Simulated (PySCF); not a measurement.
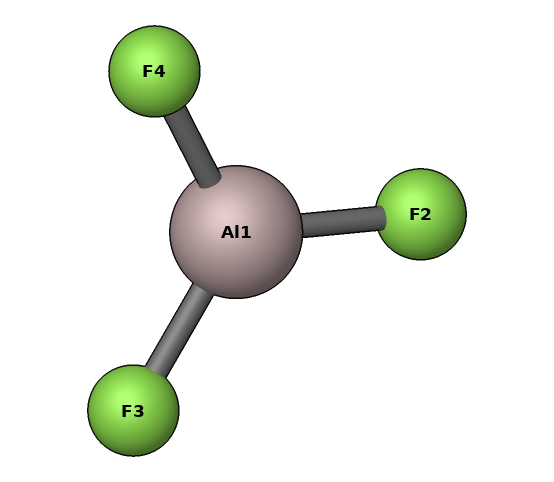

The questions are on Hirshfeld charges. The geometry was computed by an optimisation with PBE0-D3(BJ)/def2-SVP. No frequency run is at hand to confirm it as a minimum. Properties computed with PBE0/pcSseg-1 (pcSseg-2 on Al), gas phase (PySCF 2.14.0).

List the Hirshfeld charges.

```json
{"atom": "Al1", "value (e)": "0.87"}
{"atom": "F2", "value (e)": "−0.29"}
{"atom": "F3", "value (e)": "−0.29"}
{"atom": "F4", "value (e)": "−0.29"}
```

The PBE0/pcSseg-1 Al:pcSseg-2 NMR shielding run behind this (4 atoms in its input) took 3.8 s on one thread (processor not recorded).
